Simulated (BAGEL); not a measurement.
# singlet [C2HCl2]+ at 4 levels

We compute a comparison of 4 runs (B3LYP/6-31G*, B3LYP/6-311+G**, PBE0/6-311+G**, RI-MP2/6-311+G**) of singlet [C2HCl2]+. 

The results are computed with BAGEL 1.2.2.

4 further runs of the same task are left out: 3 that didn't finish, 1 set aside as unsound or not needed.

### 1 The molecule

[C2HCl2]+ has 5 atoms, charge +1, and is taken as a singlet. SMILES of the parent species: `[CH]=C(Cl)Cl`. The shape is that of a GFN2-xTB optimisation. That shape belongs to the parent species and isn't relaxed for this state.

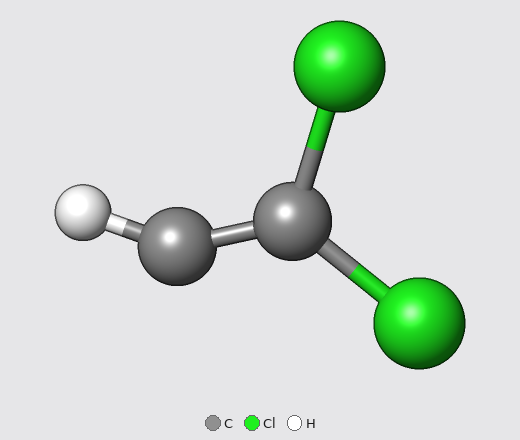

The structure, seen from a chosen angle (carbon grey, chlorine green, hydrogen white).

### 2 A single-point energy at B3LYP/6-31G(d) (density fitting with qzvpp-jkfit, spherical functions) (run 1)

File input.json:

```json
{ "bagel": [

{
  "title": "molecule",
  "basis": "6-31gs.json",
  "df_basis": "qzvpp-jkfit",
  "angstrom": true,
  "geometry": [
    { "atom": "C", "xyz": [      -0.005870,       0.986130,       0.121480 ] },
    { "atom": "C", "xyz": [       0.156830,      -0.278840,       0.073800 ] },
    { "atom": "Cl", "xyz": [       1.405880,      -1.182510,       0.827250 ] },
    { "atom": "Cl", "xyz": [      -0.968320,      -1.340400,      -0.844390 ] },
    { "atom": "H", "xyz": [      -0.588520,       1.815610,      -0.178140 ] }
  ]
},

{
  "title": "ks",
  "xc_func": "b3lyp",
  "charge": 1
},

{
  "title": "print",
  "file": "orbitals.molden",
  "orbitals": true
}

]}
```

The basis set 6-31G* is read from a file made from the Basis Set Exchange's data (not shown).

On the command line:

```sh
$ BAGEL_NUM_THREADS=1 BAGEL input.json > input.out
```

The program printed:

```text
* using 1 threads per process

  ===============================================================
  ===============================================================

  *** Geometry ***

  { "atom" : "C", "xyz" : [     -0.011093,      1.863516,      0.229564 ] },
  { "atom" : "C", "xyz" : [      0.296366,     -0.526931,      0.139462 ] },
  { "atom" : "Cl", "xyz" : [      2.656728,     -2.234620,      1.563276 ] },
  { "atom" : "Cl", "xyz" : [     -1.829860,     -2.532989,     -1.595666 ] },
  { "atom" : "H", "xyz" : [     -1.112142,      3.431006,     -0.336636 ] },

  Number of auxiliary basis functions:      424

  Since a DF basis is specified, we compute 2- and 3-index integrals:
    o Being stored without compression. Storage requirement is 0.015 GB

  Number of basis functions:       66
  Number of electrons      :       47

    * METHOD: MOLECULE                             0.17

  *** Kohn-Sham DFT ***

    * Removing 8223 points whose weight is below 1.00e-10
    * Grid points: 66307

  === Nuclear Repulsion ===
   178.7177314370

       - DIIS with orbital gradients will be used.

  === KS iteration (b3lyp / 6-31gs.json) ===
      0       -978.27821169          0.13697025           0.21
      1       -950.31607896          0.18006223           0.20
      2       -979.09253068          0.13916845           0.20
      3       -993.16464943          0.07107580           0.20
      4       -994.91626262          0.05843292           0.20
      5       -995.32984454          0.04692999           0.21
      6       -996.23116781          0.03324360           0.20
      7       -996.30166215          0.03217510           0.20
      8       -996.59841334          0.01625328           0.20
      9       -996.64600405          0.01152954           0.20
     10       -996.70050204          0.00403043           0.20
     11       -996.70649357          0.00162286           0.20
     12       -996.70795076          0.00033738           0.21
     13       -996.70800676          0.00026854           0.21
     14       -996.70802814          0.00008057           0.20
     15       -996.70803148          0.00002978           0.20
     16       -996.70803162          0.00003073           0.20
     17       -996.70803203          0.00000424           0.20
     18       -996.70803204          0.00000187           0.20
     19       -996.70803205          0.00000046           0.21
     20       -996.70803205          0.00000024           0.20
     21       -996.70803205          0.00000011           0.20
     22       -996.70803205          0.00000002           0.20
     23       -996.70803205          0.00000001           0.20
    * SCF iteration converged.

    * Permanent dipole moment:
           (    0.299220,    -1.677977,    -0.005649) a.u.

    * METHOD: KS                                   5.09

    * METHOD: PRINT                                0.01

  ===============================================================
```

Wall time 5.4 s (1 thread of Arm Neoverse V1, shared host); peak memory 0.25 GiB.

### 3 A single-point energy at B3LYP/6-311+G(d,p) (density fitting with qzvpp-jkfit) (run 2)

File dft.json:

```json
{ "bagel": [

{
  "title": "molecule",
  "basis": "6-311+gss.json",
  "df_basis": "qzvpp-jkfit",
  "angstrom": true,
  "geometry": [
    { "atom": "C", "xyz": [   -0.005870,    0.986130,    0.121480 ] },
    { "atom": "C", "xyz": [    0.156830,   -0.278840,    0.073800 ] },
    { "atom": "Cl", "xyz": [    1.405880,   -1.182510,    0.827250 ] },
    { "atom": "Cl", "xyz": [   -0.968320,   -1.340400,   -0.844390 ] },
    { "atom": "H", "xyz": [   -0.588520,    1.815610,   -0.178140 ] }
  ]
},
{ "title": "ks", "xc_func": "b3lyp", "charge": 1 },
{ "title": "print", "file": "orbitals.molden", "orbitals": true }

]}
```

The basis set 6-311+G** is read from a file made from the Basis Set Exchange's data (not shown).

On the command line:

```sh
$ BAGEL_NUM_THREADS=1 BAGEL dft.json > dft.out
```

The program printed:

```text
* using 1 threads per process

  ===============================================================
  ===============================================================

  *** Geometry ***

  { "atom" : "C", "xyz" : [     -0.011093,      1.863516,      0.229564 ] },
  { "atom" : "C", "xyz" : [      0.296366,     -0.526931,      0.139462 ] },
  { "atom" : "Cl", "xyz" : [      2.656728,     -2.234620,      1.563276 ] },
  { "atom" : "Cl", "xyz" : [     -1.829860,     -2.532989,     -1.595666 ] },
  { "atom" : "H", "xyz" : [     -1.112142,      3.431006,     -0.336636 ] },

  Number of auxiliary basis functions:      424

  Since a DF basis is specified, we compute 2- and 3-index integrals:
    o Being stored without compression. Storage requirement is 0.041 GB

  Number of basis functions:      110
  Number of electrons      :       47

    * METHOD: MOLECULE                             0.21

  *** Kohn-Sham DFT ***

    * Removing 8223 points whose weight is below 1.00e-10
    * Grid points: 66307

  === Nuclear Repulsion ===
   178.7177314370

       - DIIS with orbital gradients will be used.

  === KS iteration (b3lyp / 6-311+gss.json) ===
      0       -938.53639978          0.20489528           0.32
      1       -926.28937547          0.27445712           0.30
      2       -970.35874145          0.13494359           0.31
      3       -961.42562860          0.17214678           0.32
      4       -994.07968123          0.06527166           0.32
      5       -991.72562957          0.07906496           0.31
      6       -995.44771856          0.04557977           0.32
      7       -996.62949945          0.01831040           0.31
      8       -996.69286336          0.01593812           0.32
      9       -996.79262629          0.00149028           0.31
[... 14 lines of this table left out ...]
     24       -996.79366771          0.00000005           0.31
     25       -996.79366771          0.00000002           0.31
     26       -996.79366771          0.00000001           0.31
     27       -996.79366771          0.00000001           0.30
    * SCF iteration converged.

    * Permanent dipole moment:
           (    0.291412,    -1.629285,    -0.004863) a.u.

    * METHOD: KS                                   8.95

    * METHOD: PRINT                                0.03

  ===============================================================
```

Wall time 9.3 s (1 thread of Arm Neoverse V1, shared host); peak memory 0.36 GiB.

Run 3 isn't shown in full; the table further down has it.

### 4 The energy at RI-MP2/6-311+G(d,p) (density fitting with qzvpp-jkfit) (run 4)

File calc.json:

```json
{ "bagel" : [

{
  "title" : "molecule",
  "basis" : "6-311+gss.json",
  "df_basis" : "qzvpp-jkfit",
  "angstrom" : true,
  "geometry" : [
    { "atom" : "C", "xyz" : [      -0.005870,       0.986130,       0.121480 ] },
    { "atom" : "C", "xyz" : [       0.156830,      -0.278840,       0.073800 ] },
    { "atom" : "Cl", "xyz" : [       1.405880,      -1.182510,       0.827250 ] },
    { "atom" : "Cl", "xyz" : [      -0.968320,      -1.340400,      -0.844390 ] },
    { "atom" : "H", "xyz" : [      -0.588520,       1.815610,      -0.178140 ] }
  ]
},

{ "title" : "hf", "charge" : 1 },

{ "title" : "mp2", "charge" : 1, "ncore" : 12 }

]}
```

The basis set 6-311+G** is read from a file made from the Basis Set Exchange's data (not shown).

On the command line:

```sh
$ BAGEL_NUM_THREADS=1 BAGEL calc.json > calc.out
```

The program printed:

```text
* using 1 threads per process

  ===============================================================
  ===============================================================

  *** Geometry ***

  { "atom" : "C", "xyz" : [     -0.011093,      1.863516,      0.229564 ] },
  { "atom" : "C", "xyz" : [      0.296366,     -0.526931,      0.139462 ] },
  { "atom" : "Cl", "xyz" : [      2.656728,     -2.234620,      1.563276 ] },
  { "atom" : "Cl", "xyz" : [     -1.829860,     -2.532989,     -1.595666 ] },
  { "atom" : "H", "xyz" : [     -1.112142,      3.431006,     -0.336636 ] },

  Number of auxiliary basis functions:      424

  Since a DF basis is specified, we compute 2- and 3-index integrals:
    o Being stored without compression. Storage requirement is 0.041 GB

  Number of basis functions:      110
  Number of electrons      :       47

    * METHOD: MOLECULE                             0.20

  *** RHF ***

  === Nuclear Repulsion ===
   178.7177314370

      * DIIS with orbital gradients will be used.

  === RHF iteration (6-311+gss.json) ===
      0       -994.80112658          0.00996609           0.08
      1       -994.86782478          0.00325275           0.07
      2       -994.87680127          0.00169095           0.08
      3       -994.87934533          0.00057262           0.07
      4       -994.87998136          0.00025376           0.08
      5       -994.88012039          0.00010585           0.07
      6       -994.88013643          0.00003902           0.08
      7       -994.88013888          0.00001320           0.08
      8       -994.88013926          0.00000508           0.07
      9       -994.88013931          0.00000202           0.08
     10       -994.88013932          0.00000080           0.08
     11       -994.88013932          0.00000034           0.08
     12       -994.88013932          0.00000016           0.08
     13       -994.88013932          0.00000008           0.08
     14       -994.88013932          0.00000003           0.07
     15       -994.88013932          0.00000001           0.07
     16       -994.88013932          0.00000001           0.08
    * SCF iteration converged.

    * Permanent dipole moment:
           (    0.300568,    -2.087061,    -0.056857) a.u.

    * METHOD: HF                                   1.45

  *** RHF ***

  === Nuclear Repulsion ===
   178.7177314370

      * DIIS with orbital gradients will be used.

  === RHF iteration (6-311+gss.json) ===
      0       -994.88013932          0.00000000           0.07
    * SCF iteration converged.

    * Permanent dipole moment:
           (    0.300568,    -2.087061,    -0.056858) a.u.

  === DF-MP2 calculation ===

    * freezing 12 orbitals
    * 3-index integral transformation done
    * assembly done

      MP2 correlation energy:   -0.5165732920      0.04

      MP2 total energy:       -995.3967126158

    * METHOD: MP2                                  0.20

  ===============================================================
```

Wall time 2 s (1 thread of Arm Neoverse V1, shared host); peak memory 0.13 GiB.

### 5 All runs side by side

| run | level | frozen core orbitals | energy (Eh) | HOMO energy (eV) | LUMO energy (eV) | HOMO–LUMO gap (eV) | wall time |
| --- | --- | --- | --- | --- | --- | --- | --- |
| 1 | B3LYP/6-31G* (density fitting with qzvpp-jkfit, spherical functions) | – | -996.708032 | -14.57 | -12.37 | 2.19 | 5.4 s |
| 2 | B3LYP/6-311+G** (density fitting with qzvpp-jkfit) | – | -996.793668 | -14.64 | -12.43 | 2.21 | 9.3 s |
| 3 | PBE0/6-311+G** (density fitting with qzvpp-jkfit) | – | -996.361541 | -14.89 | -12.28 | 2.62 | 10 s |
| 4 | RI-MP2/6-311+G** (density fitting with qzvpp-jkfit) | 12 | -995.396713 | – | – | – | 2 s |

### 6 Summary of results

```
                                           quantity          value
                                run 4: total energy  -995.39671 Eh
run 4: correlation energy (12 core orbitals frozen)     -516.6 mEh
```

What this shows: Over runs 1, 2, 3 the HOMO–LUMO gap runs from 2.19 eV (B3LYP/6-31G*) to 2.62 eV (PBE0/6-311+G**). The two ends differ in method and basis. Totals of different functionals can't be ranked against each other. All runs together took 27 s, the longest 10 s.
